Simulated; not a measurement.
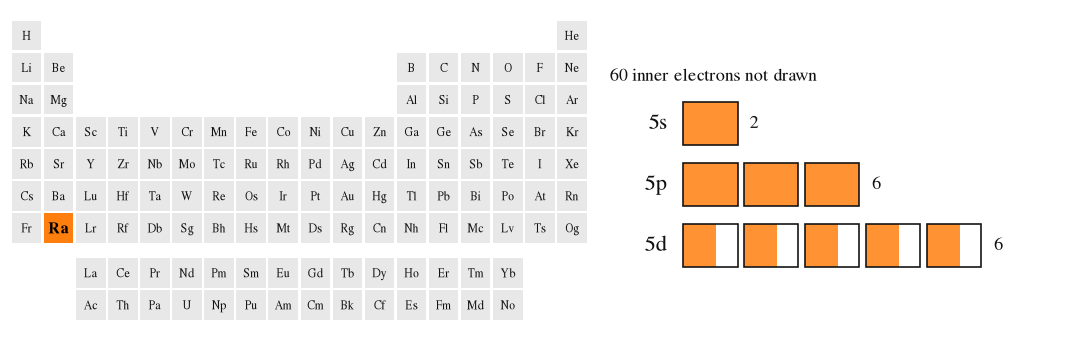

**Figure 1.** Left, the place of radium in the periodic table; right, the outer shells as the input fills them: a box for each of the 2l + 1 orbitals, shaded by the share of the shell that is filled, with the electron count at the right.

## Atomic calculation, with input and output: Ra¹⁴⁺

- system: the radium ion Ra¹⁴⁺ in the configuration [Xe] 4f14 5d6 (5d3/2: 4, 5d5/2: 2).
- method: Dirac Kohn-Sham, exchange-only PBE, spin-unpolarised, spherical densities, finite nucleus (the in-house radial solver)

### Input file
```
Z 88
configuration [Xe] 4f14 5d6
relativity Dirac
functional pbe,
spin unpolarised
j_filling energy
nucleus finite rms 5.7211 fm
c 137.035999084
```

Energies in input and log are in hartree, lengths in bohr (the nuclear radius in fm).

Hardware: 1 CPU thread, shared host.

### The program's output
```
1s1/2   1   2.0000       -3827.48242731
2s1/2   1   2.0000        -710.18004128
2p1/2   1   2.0000        -684.66488462
2p3/2   1   4.0000        -571.64556068
3s1/2   1   2.0000        -182.85794679
3p1/2   1   2.0000        -171.16314810
3p3/2   1   4.0000        -145.42545632
3d3/2   1   4.0000        -126.41808427
3d5/2   1   6.0000        -121.07727579
4s1/2   1   2.0000         -51.50250131
4p1/2   1   2.0000         -46.28391619
4p3/2   1   4.0000         -39.71153094
4d3/2   1   4.0000         -31.26005613
4d5/2   1   6.0000         -30.03555270
4f5/2   1   6.0000         -18.96713786
4f7/2   1   8.0000         -18.66047065
5s1/2   1   2.0000         -17.34204196
5p1/2   1   2.0000         -15.34581161
5p3/2   1   4.0000         -13.78352429
5d3/2   1   4.0000         -10.76094225
5d5/2   1   2.0000         -10.50819357
Etot -24974.295049378205
Ekin 29898.406293306172
Encl -63191.208345025734
Eh 8746.199007811962
Exc -427.6920054706068
err 1.668491654152809e-09
it 15
```

### Orbitals

```
orbital  occupation  energy (eV)  ⟨r⟩ (bohr)  outer maximum (bohr)
     1s           2    −104151.1     0.01457               0.00878
     2s           2     −19325.0     0.06046                0.0519
  2p1/2           2     −18630.7     0.04921                0.0374
  2p3/2           4     −15555.3     0.05889                0.0459
     3s           2      −4975.8      0.1572                 0.146
  3p1/2           2      −4657.6      0.1480                 0.136
  3p3/2           4      −3957.2      0.1655                 0.152
  3d3/2           4      −3440.0      0.1431                 0.118
  3d5/2           6      −3294.7      0.1483                 0.122
     4s           2      −1401.5      0.3434                 0.326
  4p1/2           2      −1259.4      0.3425                 0.323
  4p3/2           4      −1080.6      0.3779                 0.356
  4d3/2           4     −850.629      0.3768                 0.344
  4d5/2           6     −817.309      0.3876                 0.354
  4f5/2           6     −516.122      0.3821                 0.305
  4f7/2           8     −507.777      0.3875                 0.309
     5s           2     −471.901      0.7172                 0.684
  5p1/2           2     −417.581      0.7461                 0.705
  5p3/2           4     −375.069      0.8150                 0.772
  5d3/2           4     −292.820      0.8969                 0.835
  5d5/2           2     −285.943      0.9179                 0.855
```

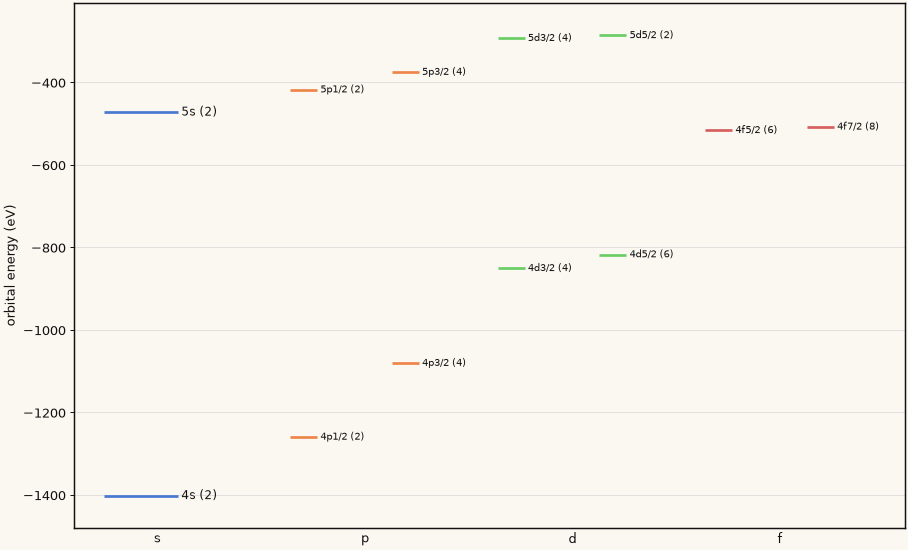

**Figure 2.** The outer levels are drawn by angular momentum (occupations in brackets, the lower j at the left of each column). The highest occupied level is 5d5/2 at −285.9 eV. The highest 5 occupied levels, from the top down, are 5d5/2 (−285.9 eV), 5d3/2 (−292.8 eV), 5p3/2 (−375.1 eV), 5p1/2 (−417.6 eV), 5s (−471.9 eV). Spin-orbit splittings: 5d 6.88 eV, 5p 42.5 eV, 4f 8.34 eV, 4d 33.3 eV.

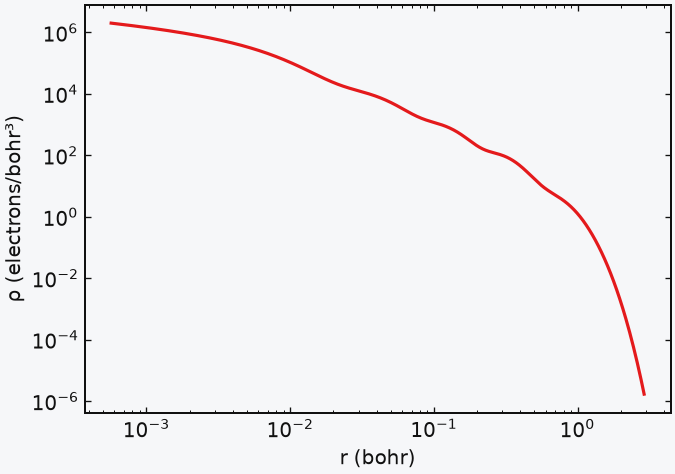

**Figure 3.** The electron density ρ(r) on a logarithmic scale. The density falls from 2.0×10⁶ electrons/bohr³ at the inner end (r = 0.00057 bohr) to 0.001 at r = 2.06 bohr, a common measure of the size of an atom or ion. The steps in the slope mark the shells; the radial density has its minima at 0.019, 0.079 and 0.22 bohr.

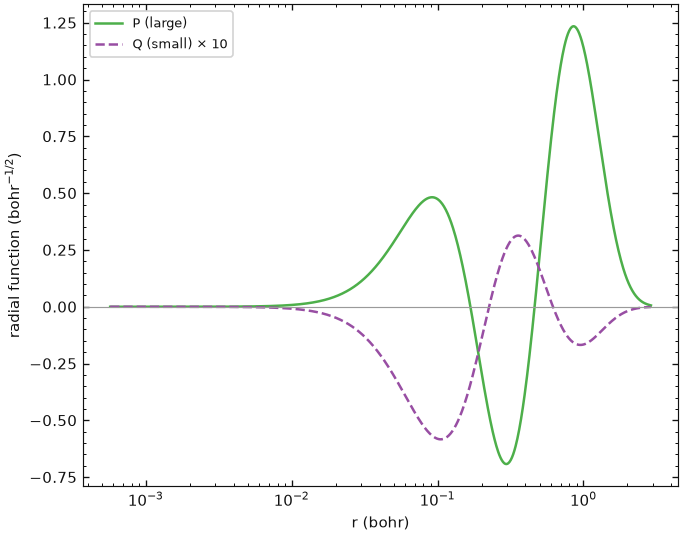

**Figure 4.** The large and small radial components of one occupied spinor. It is 5d5/2. The spinor has κ = −3: the large component has l = 2 and 2 radial nodes (r = 0.168 and 0.462 bohr), the small one has l = 3. The small component carries 0.066 % of the norm; ⟨r⟩ = 0.918 bohr and the eigenvalue is −285.9 eV. The nodes of P give n − l − 1 and its extent picks the shell; Q has as many nodes as P for κ < 0 and one more for κ > 0.

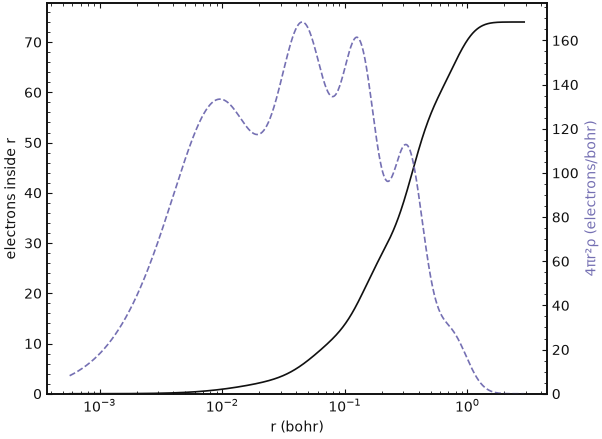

**Figure 5.** The number of electrons inside radius r (solid) and the radial density 4πr²ρ (dashed). The count levels off at 74 electrons. Half of them lie within 0.291 bohr, 90 % within 0.816 bohr and 99 % within 1.32 bohr. The radial density has minima at 0.0192, 0.0793 and 0.224 bohr, where the count stands at 2.1, 10.9 and 30.2; these part the shells that the density resolves.

### Summary

```tsv
quantity	value
outcome	converged
total energy	−24974.2950 hartree
kinetic energy	29898.4063 hartree
electron–nucleus energy	−63191.2083 hartree
Hartree energy	8746.1990 hartree
exchange–correlation energy	−427.692005 hartree
radius at density 0.001 e/bohr³	2.06 bohr
SCF iterations	15
```

Time and hardware: the run behind this took 0.14 s (wall time) on one thread (processor not recorded).
